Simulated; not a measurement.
## Ligand exchange: C3H6CuN + C3H9N → C2H5CuN2 + C4H10

Species: C3H6CuN `CC#[N+][Cu-][CH3]`, singlet; C3H9N (propylamine) `CCCN`, singlet; C2H5CuN2 `CC#[N+][Cu-][NH2]`, singlet; C4H10 (butane) `CCCC`, singlet. The partners trade CH3 for NH2: Cu–CH3 and C–NH2 bonds give way to Cu–NH2 and C–CH3.

Shapes, held fixed at every level: PBE0-D4/def2-TZVP. Flexible molecules stand in one conformer, not always the lowest. Programs: an electronic-structure code. Electronic energies: no zero-point or thermal term.

```tsv
level	kind	ΔE (kJ/mol)
HF/def2-TZVPP	Hartree–Fock	-57.3
PBE-D4/def2-TZVPP	GGA	-57.6
r2SCAN-D4/def2-TZVPP	meta-GGA	-62.8
B3LYP-D4/def2-TZVPP	global hybrid	-57.9
PBE0-D4/def2-TZVPP	global hybrid	-56.1
wB97M-V/def2-TZVPP	range-separated hybrid	-55.1
wB97X-V/def2-TZVPP	range-separated hybrid	-58.5
```

wB97X-V/def2-TZVPP gives ΔE = -58.5 kJ/mol; the levels span -62.8 to -55.1. The median of the levels is -57.6. No measured value is set beside it here. Relativity is left out for Cu.

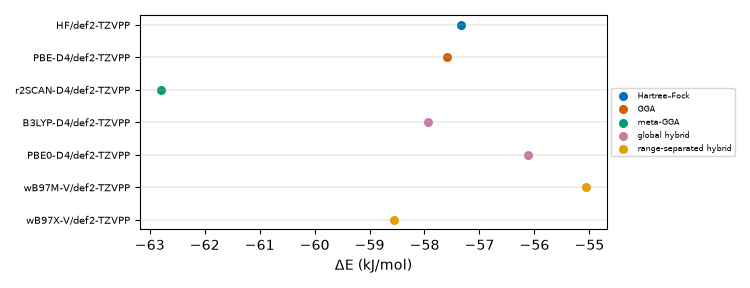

The values of the table, level by level.

Time and hardware: 30 timed runs behind this (inputs of 10 to 14 atoms) took 1.7 s to 3.1 min of wall time each (median 6 s), on 1 to 4 threads of various AMD EPYC, Arm Neoverse and Intel Xeon processors (where recorded), plus one NVIDIA H100 GPU for 8 of the runs. Some hosts and some GPUs were shared, so the times are rough. The program was a development build.
